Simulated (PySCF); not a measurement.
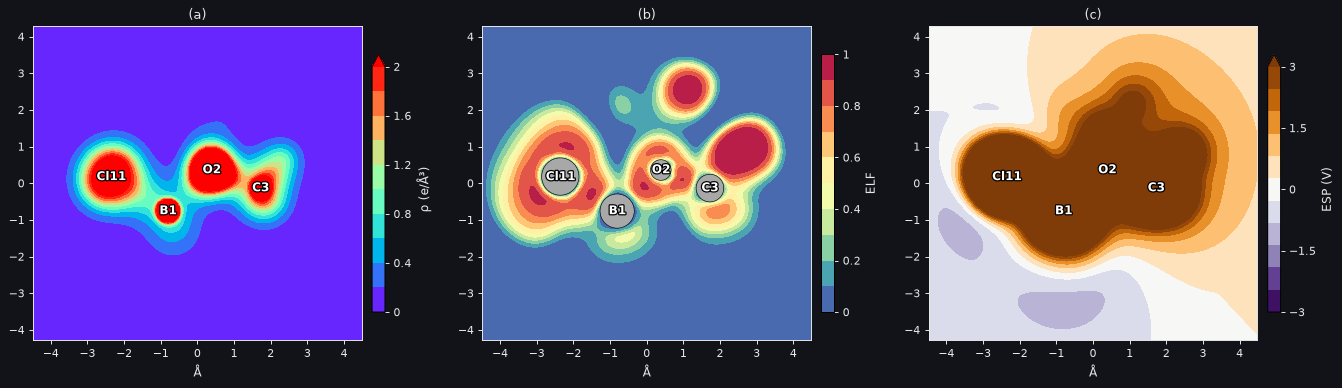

*C$_{2}$H$_{6}$BCl$_{3}$O (B(OMe2)Cl3). (a) electron density; (b) ELF; (c) electrostatic potential on the plane of atoms O2, B1 and Cl11. Grey discs cover the atomic cores in the ELF map.*

Geometry: PBE0-D3(BJ)/def2-SVP.

The calculation used wB97X-D/def2-SVPD, SCF density, gas phase in PySCF.

The calculation's input:

```
{"job": {"kind": "uv", "xc": "wB97X-D", "basis": "def2-SVPD", "ip": true, "nstates": 10}, "charge": 0, "multiplicity": 1}
B      0.174203    -0.345333    -1.475093
O      0.173774    -0.299164     0.158690
C     -1.103007    -0.453776     0.802152
C      0.972340     0.726418     0.773912
H     -1.593908    -1.309782     0.331072
H     -1.697538     0.459652     0.656800
H     -0.917705    -0.646832     1.865923
H      0.490537     1.703511     0.625079
H      1.063149     0.483031     1.839634
H      1.950237     0.703583     0.285663
Cl     1.922265    -0.370695    -1.959883
Cl    -0.709497     1.175075    -1.968582
Cl    -0.694239    -1.877808    -1.913157
```

Run with:

```sh
OMP_NUM_THREADS=1 python probes_run.py task.json out
```

Q: What does the map show?

A:
- The plane passes through B, O, C and Cl nuclei.
- C–O (1.44 Å): ρ at the midpoint is about 1.9 e/Å³, with its minimum of 1.5 e/Å³ about 0.5 Å from C; the ELF peaks at about 0.90 between the atoms, as expected for a shared but strongly polarised pair.
- B–O (1.63 Å): ρ at the midpoint is about 1.1 e/Å³; the ELF peaks at about 0.90 between the atoms: a shared but strongly polarised pair.
- B–Cl (1.81 Å): ρ at the midpoint is about 1.2 e/Å³; the ELF peaks at about 0.90 between the atoms: a polar covalent bond.
- The ELF also peaks beside Cl11, away from the bonds: lone-pair regions.
- Outside the dense part of the molecule the potential is most negative (−1.0 V) near Cl11.

Cost: the TDDFT wB97X-D/def2-SVPD run behind this (13 atoms in its input) needed 6.5 min of wall time on one thread of AMD EPYC, with a peak memory of 1.2 GiB. The host was shared, so the time is rough.
